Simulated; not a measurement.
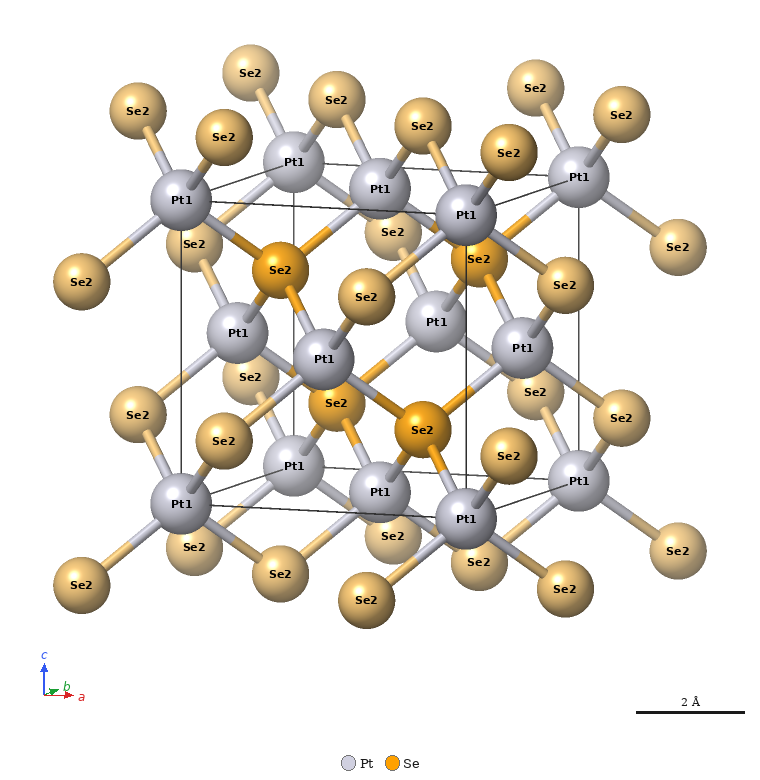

Figure 1. The structure as given in the input (ball-and-stick view of the cell 4 times as large as that of the calculation, set on its symmetry axes, seen slightly off an axis; neighbours outside the cell are drawn fainter; atoms are numbered from 1 in the order of the input). An atom can appear more than once, as a periodic image.

**PtSe: single-point calculation**

- system: PtSe (F-43m, 2 atoms in the cell)
- method: DFT, PBE, plane waves, PAW

The structure was built on a prototype by a generator; it need not be a known phase.

**Input**
```yaml
crystal:
  lattice:
    - [0.0, 2.8482662778, 2.8482662778]
    - [2.8482662778, 0.0, 2.8482662778]
    - [2.8482662778, 2.8482662778, 0.0]
  atoms:
    - { symbol: Pt, position: [0.0, 0.0, 0.0], spin: 2.0 }
    - { symbol: Se, position: [0.25, 0.25, 0.25] }
basis:
  ecutwfc: 420
  ecutrho_ratio: 4
kpoints:
  mp_grid: { grid: [10, 10, 10] }
hamiltonian:
  xc: pbe
scf:
  occupations: { method: fixed }
  max_iter: 75
output:
  forces: true
  stress: true
magnetization:
  spin_polarized: true
```

Hardware: 2 threads of Arm Neoverse V2, 24 GiB of memory available, shared host.

Run as:
```bash
dft run input.yaml --threads 2 --pin off --max-ram 2662MiB --backend cpu --events-out ev --progress --plain --runs-dir out
```

**Log**
```
Error: inconsistent input (scf.occupations.method, magnetization): a σ = 0 step fill (method: fixed, or a smearing width below the step floor) with no hard lock on the total moment puts the same N_el/2 bands in each spin channel, which gives a total moment of zero, but the starting moments sum to +2.0000 μB; make the starting moments (crystal.atoms[].spin / magnetization.per_species / magnetization.initial_magnetization) sum to zero, or set magnetization.spin_locking.lock_magnetization: hard with an even integer magnetization.initial_magnetization, or use a smearing method with a finite width, such as fermi_dirac
```

**Outcome**

| quantity | value |
| --- | --- |
| outcome | refused by the program |
| space group (tolerance 0.01 Å) | F-43m (216) |

A setting was made wrong on purpose: fixed occupations whatever the gap (`scf.occupations`). Fixed occupations are valid only where a gap stays open. The program refused the input: “inconsistent input (scf.occupations.method, magnetization): a σ = 0 step fill (method: fixed, or a smearing width below the step floor) with no hard lock on the total moment puts the same N_el/2 bands in each spin channel, which gives a total moment of zero, but the starting moments sum to +2.0000 μB …”

The run behind this (2 atoms in its input) lasted 0.05 s of wall time on 2 threads of Arm Neoverse V2. The machine was shared, and the program was a development build.
